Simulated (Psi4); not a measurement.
# Run report: HO2 (charge −1), single-point calculation

- system: HO2 (hydroperoxide(1-)), charge −1, SMILES [O-]O
- method: SCS-MP2/pcseg-3, RHF (Psi4 1.11)

The geometry comes from this level: GFN2-xTB.

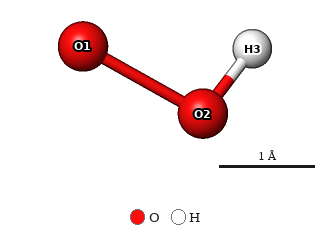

*The structure as given in the input (ball-and-stick view, seen at a tilt; atoms are numbered from 1 in the order of the input).*

Bond lengths as drawn: H–O 0.96 Å and O–O 1.46 Å.

The input (job.inp):
```
memory 1600 MB

molecule geom {
  -1 1
  O     -0.355040     1.013280    -0.080710
  O     -0.244450    -0.436620    -0.180910
  H      0.599490    -0.576670     0.261620
  symmetry c1
  no_reorient
  no_com
}

set basis pcseg-3
set reference rhf
set scf_type pk
set freeze_core true
set mp2_type df

energy("scs-mp2")
```

Machine: 1 thread of Intel Xeon @ 2.90GHz (Ice Lake), 16 GiB of memory available, shared host.

Launched with:
```bash
psi4 job.inp job.out -n 1
```

The program's output:
```
Psi4 1.11 release

   => Loading Basis Set <=

    Name: PCSEG-3
    Role: ORBITAL
    Keyword: BASIS

         ---------------------------------------------------------
                                   SCF
                              RHF Reference
                        1 Threads,   1525 MiB Core
         ---------------------------------------------------------

  ==> Geometry <==

    Molecular point group: c1
    Full point group: C1

    Geometry (in Angstrom), charge = -1, multiplicity = 1:

       Center              X                  Y                   Z               Mass
    ------------   -----------------  -----------------  -----------------  -----------------
         O           -0.355040000000     1.013280000000    -0.080710000000    15.994914619570
         O           -0.244450000000    -0.436620000000    -0.180910000000    15.994914619570
         H            0.599490000000    -0.576670000000     0.261620000000     1.007825032230

  Running in c1 symmetry.

  Rotational constants: A =      5.77640  B =      0.80584  C =      0.70718 [cm^-1]
  Rotational constants: A = 173172.25560  B =  24158.34533  C =  21200.74197 [MHz]
  Nuclear repulsion =   29.875865342683984

  Charge       = -1
  Multiplicity = 1
  Electrons    = 18
  Nalpha       = 9
  Nbeta        = 9

  ==> Algorithm <==

  SCF Algorithm Type is PK.
  DIIS enabled.
  MOM disabled.
  Fractional occupation disabled.
  Guess Type is SAD.
  Energy threshold   = 1.00e-08
  Density threshold  = 1.00e-08
  Integral threshold = 1.00e-12

  ==> Primary Basis <==

  Basis Set: PCSEG-3
    Blend: PCSEG-3
    Number of shells: 43
    Number of basis functions: 153
    Number of Cartesian functions: 190
    Spherical Harmonics?: true
    Max angular momentum: 4

  ==> Integral Setup <==

  Using integral reordering PK algorithm.
  Sizing the integral batches needed.
  Building batch lookup table.
   Calculation information:
      Number of atoms:                   3
      Number of AO shells:              43
      Number of primitives:             78
      Number of atomic orbitals:       190
      Number of basis functions:       153

      Integral cutoff                 1.00e-12
      Number of threads:                 1

	Batch   1 pq = [       0,   11781] index = [             0,69401871] size =     69401871
  Task number: 3
  Buffer size: 33750000
  Buffer per thread: 2
  We computed 505280 shell quartets total.
  Whereas there are 447931 unique shell quartets.
    12.80 percent of shell quartets recomputed by reordering.

  ==> DiskJK: Disk-Based J/K Matrices <==

    J tasked:                  Yes
    K tasked:                  Yes
    wK tasked:                  No
    Memory [MiB]:             1144
    Schwarz Cutoff:          1E-12

  Minimum eigenvalue in the overlap matrix is 1.8655394677E-04.
  Reciprocal condition number of the overlap matrix is 2.9704816564E-05.
    Using symmetric orthogonalization.

  ==> Pre-Iterations <==

  SCF Guess: Superposition of Atomic Densities via on-the-fly atomic UHF (no occupation information).

   -------------------------
    Irrep   Nso     Nmo
   -------------------------
     A        153     153
   -------------------------
    Total     153     153
   -------------------------

  ==> Iterations <==

                        Total Energy        Delta E     RMS |[F,P]|

   @RHF iter SAD:  -149.14506856919763   -1.49145e+02   0.00000e+00
   @RHF iter   1:  -150.11400208510514   -9.68934e-01   3.20374e-03 ADIIS/DIIS
   @RHF iter   2:  -150.18833669688706   -7.43346e-02   2.23095e-03 ADIIS/DIIS
   @RHF iter   3:  -150.22681451263395   -3.84778e-02   2.72055e-04 ADIIS/DIIS
   @RHF iter   4:  -150.22784911259393   -1.03460e-03   1.47297e-04 ADIIS/DIIS
   @RHF iter   5:  -150.22815850122629   -3.09389e-04   5.67182e-05 DIIS
   @RHF iter   6:  -150.22823516242295   -7.66612e-05   1.97190e-05 DIIS
   @RHF iter   7:  -150.22824924218315   -1.40798e-05   4.45999e-06 DIIS
   @RHF iter   8:  -150.22825015466702   -9.12484e-07   8.90516e-07 DIIS
   @RHF iter   9:  -150.22825018627833   -3.16113e-08   1.85489e-07 DIIS
   @RHF iter  10:  -150.22825018772210   -1.44377e-09   4.49992e-08 DIIS
   @RHF iter  11:  -150.22825018779935   -7.72502e-11   8.92724e-09 DIIS
  Energy and wave function converged.

  ==> Post-Iterations <==

    Orbital Energies [Eh]
    ---------------------

    Doubly Occupied:

       1A    -20.315585     2A    -20.241227     3A     -1.116823
       4A     -0.813906     5A     -0.394320     6A     -0.293105
       7A     -0.262178     8A     -0.130664     9A     -0.102955

    Virtual:

      10A      0.249490    11A      0.385509    12A      0.427007
      13A      0.450946    14A      0.485112    15A      0.502470
      16A      0.505548    17A      0.534430    18A      0.648764
      19A      0.714368    20A      0.782278    21A      0.813249
      22A      1.057038    23A      1.067342    24A      1.136426
      25A      1.179082    26A      1.210677    27A      1.244344
      28A      1.279972    29A      1.323132    30A      1.333726
      31A      1.370101    32A      1.378392    33A      1.387587
      34A      1.397004    35A      1.439792    36A      1.652537
      37A      1.674733    38A      1.696270    39A      1.834739
      40A      1.906558    41A      1.952730    42A      2.106004
      43A      2.367006    44A      2.467447    45A      2.619663
      46A      2.633561    47A      2.731699    48A      2.782010
      49A      2.818634    50A      2.947448    51A      3.026934
      52A      3.041406    53A      3.153786    54A      3.316799
      55A      3.335551    56A      3.417426    57A      3.446250
      58A      3.510845    59A      3.652099    60A      3.726511
      61A      3.858116    62A      3.870194    63A      3.891507
      64A      3.961716    65A      3.999380    66A      4.044388
      67A      4.126173    68A      4.133442    69A      4.200557
      70A      4.225667    71A      4.341700    72A      4.431647
      73A      4.489073    74A      4.492177    75A      4.736920
      76A      4.822179    77A      4.900149    78A      5.213835
      79A      5.288912    80A      5.590006    81A      5.592842
      82A      5.749589    83A      6.646249    84A      7.038034
      85A      7.472950    86A      7.527383    87A      7.554406
      88A      7.615471    89A      7.651020    90A      7.700984
      91A      7.705931    92A      7.729989    93A      7.857718
      94A      7.858622    95A      7.977415    96A      8.037712
      97A      8.072292    98A      8.099908    99A      8.148466
     100A      8.163647   101A      8.325465   102A      8.449763
     103A      8.456522   104A      8.545635   105A      8.548014
     106A      8.585996   107A      8.691834   108A      8.842078
     109A      9.107885   110A      9.158100   111A      9.343650
     112A      9.744531   113A     10.067432   114A     10.166378
     115A     10.192607   116A     10.327305   117A     10.335475
     118A     10.340506   119A     10.348108   120A     10.456730
     121A     10.494588   122A     10.588258   123A     10.727517
     124A     10.755505   125A     10.782625   126A     10.785889
     127A     10.940807   128A     11.091045   129A     11.153525
     130A     11.244195   131A     11.521481   132A     11.544418
     133A     11.747864   134A     11.877310   135A     11.923045
     136A     12.563884   137A     13.528327   138A     13.663120
     139A     20.285520   140A     20.379818   141A     20.477210
     142A     23.033415   143A     23.076516   144A     23.085218
     145A     23.166112   146A     23.251544   147A     23.304531
     148A     23.394221   149A     23.452327   150A     23.629479
     151A     24.009852   152A     44.380315   153A     46.388503

    Final Occupation by Irrep:
              A
    DOCC [     9 ]
    NA   [     9 ]
    NB   [     9 ]

  @RHF Final Energy:  -150.22825018779935

   => Energetics <=

    Nuclear Repulsion Energy =             29.8758653426839835
    One-Electron Energy =                -272.8667014217019187
    Two-Electron Energy =                  92.7625858912185919
    Total Energy =                       -150.2282501877993468

Computation Completed

Properties will be evaluated at   0.000000,   0.000000,   0.000000 [a0]

Properties computed using the SCF density matrix

 Multipole Moments:

 ------------------------------------------------------------------------------------
     Multipole            Electronic (a.u.)      Nuclear  (a.u.)        Total (a.u.)
 ------------------------------------------------------------------------------------

 L = 1.  Multiply by 2.5417464519 to convert [e a0] to [Debye]
 Dipole X            :          9.0313963           -7.9301034            1.1012929
 Dipole Y            :         -8.8577572            7.6280874           -1.2296698
 Dipole Z            :          3.9225203           -3.4607310            0.4617892
 Magnitude           :                                                    1.7141130

 ------------------------------------------------------------------------------------

	total time  =         26 seconds =       0.43 minutes
 MINTS: Wrapper to libmints.

   Calculation information:
      Number of threads:                 1
      Number of atoms:                   3
      Number of AO shells:              43
      Number of SO shells:              43
      Number of primitives:             78
      Number of atomic orbitals:       190
      Number of basis functions:       153

      Number of irreps:                  1
      Integral cutoff                 1.00e-12
      Number of functions per irrep: [ 153 ]

 OEINTS: Overlap, kinetic, potential, dipole, and quadrupole integrals
         stored in file 35.

      Computing two-electron integrals...done
      Computed 65525329 non-zero two-electron integrals.
        Stored in file 33.

  Module OCC Options:
  ----------------------------------------------------------------------------
  ACTIVE                        => (empty)
  BASIS_RELATIVISTIC            => (empty)
  BENCH                         => (empty)
  CACHELEVEL                    => (empty)
  CCL_ENERGY                    => (empty)
  CC_MAXITER                    => (empty)
  CC_TYPE                       => (empty)
  CEPA_OS_SCALE                 => (empty)
  CEPA_SOS_SCALE                => (empty)
  CEPA_SS_SCALE                 => (empty)
  CEPA_TYPE                     => (empty)
  CI_TYPE                       => (empty)
  CUBEPROP_BASIS_FUNCTIONS      => (empty)
  CUBEPROP_FILEPATH             => (empty)
  CUBEPROP_ISOCONTOUR_THRESHOLD => (empty)
  CUBEPROP_ORBITALS             => (empty)
  CUBEPROP_TASKS                => (empty)
  CUBIC_BASIS_TOLERANCE         => (empty)
  CUBIC_BLOCK_MAX_POINTS        => (empty)
  CUBIC_GRID_OVERAGE            => (empty)
  CUBIC_GRID_SPACING            => (empty)
  CUTOFF                        => (empty)
  DDX                           => (empty)
  DEBUG                         => (empty)
  DERTYPE                       => (empty)
  DF_BASIS_CC                   => (empty)
  DIE_IF_NOT_CONVERGED          => (empty)
  DIIS_MAX_VECS                 => (empty)
  DIIS_MIN_VECS                 => (empty)
  DKH_ORDER                     => (empty)
  DOCC                          => (empty)
  DO_DIIS                       => (empty)
  DO_LEVEL_SHIFT                => (empty)
  DO_SCS                        => (empty)
  DO_SOS                        => (empty)
  E3_SCALE                      => (empty)
  EA_POLES                      => (empty)
  EKT_EA                        => (empty)
  EKT_IP                        => (empty)
  EP_EA_POLES                   => (empty)
  EP_IP_POLES                   => (empty)
  EP_MAXITER                    => (empty)
  EXTERNAL_POTENTIAL_SYMMETRY   => (empty)
  E_CONVERGENCE                 => 1e-06           !
  FREEZE_CORE                   => TRUE            !
  FREEZE_CORE_POLICY            => (empty)
  FROZEN_DOCC                   => (empty)
  FROZEN_UOCC                   => (empty)
  INTEGRAL_PACKAGE              => (empty)
  IP_POLES                      => (empty)
  LEVEL_SHIFT                   => (empty)
  LITERAL_CFOUR                 => (empty)
  LS_THC_BASIS_TOLERANCE        => (empty)
  LS_THC_DF                     => (empty)
  LS_THC_PRUNING_SCHEME         => (empty)
  LS_THC_RADIAL_POINTS          => (empty)
  LS_THC_SPHERICAL_POINTS       => (empty)
  LS_THC_S_EPSILON              => (empty)
  LS_THC_WEIGHTS_TOLERANCE      => (empty)
  MAT_NUM_COLUMN_PRINT          => (empty)
  MAX_MOGRAD_CONVERGENCE        => (empty)
  MAX_RADIAL_MOMENT             => (empty)
  MBIS_D_CONVERGENCE            => (empty)
  MBIS_MAXITER                  => (empty)
  MBIS_PRUNING_SCHEME           => (empty)
  MBIS_RADIAL_POINTS            => (empty)
  MBIS_SPHERICAL_POINTS         => (empty)
  MOGRAD_DAMPING                => (empty)
  MOLDEN_WITH_VIRTUAL           => (empty)
  MO_MAXITER                    => (empty)
  MO_READ                       => (empty)
  MO_STEP_MAX                   => (empty)
  MO_WRITE                      => (empty)
  MP2_OS_SCALE                  => (empty)
  MP2_SOS_SCALE                 => (empty)
  MP2_SOS_SCALE2                => (empty)
  MP2_SS_SCALE                  => (empty)
  MP2_TYPE                      => DF              !
  MP_TYPE                       => (empty)
  NAT_ORBS                      => (empty)
  NUM_FROZEN_DOCC               => (empty)
  NUM_FROZEN_UOCC               => (empty)
  NUM_GPUS                      => (empty)
  OCC_ORBS_PRINT                => (empty)
  OEPROP                        => (empty)
  OPT_METHOD                    => (empty)
  ORBITAL_OPTIMIZER_PACKAGE     => (empty)
  ORB_OPT                       => FALSE           !
  ORB_RESP_SOLVER               => (empty)
  ORTH_TYPE                     => (empty)
  OS_SCALE                      => (empty)
  PARENT_SYMMETRY               => (empty)
  PCG_BETA_TYPE                 => (empty)
  PCG_CONVERGENCE               => (empty)
  PCG_MAXITER                   => (empty)
  PCM                           => (empty)
  PE                            => (empty)
  PRINT                         => (empty)
  PRINT_NOONS                   => (empty)
  PROPERTIES                    => (empty)
  PROPERTIES_ORIGIN             => (empty)
  PUREAM                        => (empty)
  QC_MODULE                     => (empty)
  RAS1                          => (empty)
  RAS2                          => (empty)
  RAS3                          => (empty)
  RAS4                          => (empty)
  RELATIVISTIC                  => (empty)
  RELAXED                       => (empty)
  REMP_A                        => (empty)
  RESTRICTED_DOCC               => (empty)
  RESTRICTED_UOCC               => (empty)
  RMS_MOGRAD_CONVERGENCE        => (empty)
  R_CONVERGENCE                 => (empty)
  SCF_TYPE                      => PK              !
  SCREENING                     => (empty)
  SCS_TYPE                      => (empty)
  SOCC                          => (empty)
  SOS_TYPE                      => (empty)
  SPIN_SCALE_TYPE               => SCS             !
  SS_SCALE                      => (empty)
  SYMMETRIZE                    => (empty)
  TPDM_ABCD_TYPE                => (empty)
  WFN                           => (empty)
  WFN_TYPE                      => OMP2            !
  WRITER_FILE_LABEL             => (empty)
  ZORA_BASIS_TOLERANCE          => (empty)
  ZORA_NR_DEBUG                 => (empty)
  ZORA_PRUNING_SCHEME           => (empty)
  ZORA_RADIAL_POINTS            => (empty)
  ZORA_SPHERICAL_POINTS         => (empty)

 ==============================================================================
 ==============================================================================
 ==============================================================================

                             MP2

 ==============================================================================
 ==============================================================================
 ==============================================================================

	MO spaces per irreps...

	IRREP   FC    OCC   VIR  FV
	==============================
	   A     2     7   144    0
	==============================

	Memory is   1600 MB
	Cost of iabc is    200 MB
	Cost of abcd is   3280 MB
	Switching to the incore algorithm for iabc..
	Switching to the out of core algorithm for abcd..

	Computing MP2 energy using SCF MOs (Canonical MP2)...
	==============================================================================
	Nuclear Repulsion Energy (a.u.)    :    29.87586534268398
	SCF Energy (a.u.)                  :  -150.22825018779935
	REF Energy (a.u.)                  :  -150.22825018779935
	Alpha-Alpha Contribution (a.u.)    :    -0.06708755583763
	Alpha-Beta Contribution (a.u.)     :    -0.40561784323368
	Beta-Beta Contribution (a.u.)      :    -0.06708755583763
	Scaled_SS Correlation Energy (a.u.):    -0.04472503722509
	Scaled_OS Correlation Energy (a.u.):    -0.48674141188042
	SCS-MP2 Total Energy (a.u.)        :  -150.75971663690484
	SOS-MP2 Total Energy (a.u.)        :  -150.71499159967976
	SCSN-MP2 Total Energy (a.u.)       :  -150.46439838434782
	SCS-MP2-VDW Total Energy (a.u.)    :  -150.81452858297610
	SOS-PI-MP2 Total Energy (a.u.)     :  -150.79611516832651
	MP2 Correlation Energy (a.u.)      :    -0.53979295490894
	MP2 Total Energy (a.u.)            :  -150.76804314270828
	==============================================================================

	total time  =         11 seconds =       0.18 minutes

    Psi4 run time: 0:00:42.24
```

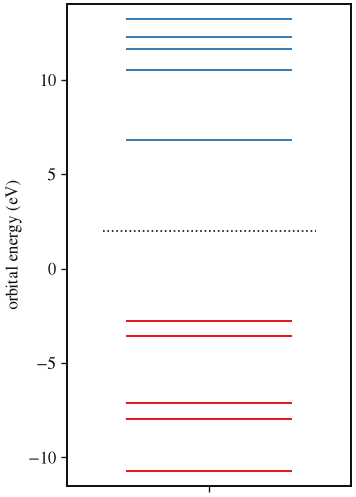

*Orbital energies near the frontier (SCF reference); the dotted line parts filled from empty levels, and levels within 0.02 eV of each other stand side by side.*

Highest filled −2.80 eV, lowest empty 6.79 eV, 9.59 eV apart.

Key numbers:

```csv
quantity,value
outcome,converged
total energy,−150.759717 hartree
SCF energy,−150.228250 hartree
MP2 energy,−150.768043 hartree
correlation energy,−0.531466 hartree
basis functions,153
HOMO of the SCF reference,−2.80 eV
LUMO of the SCF reference,6.79 eV
wall time,44 s
peak memory,1.2 GiB
```
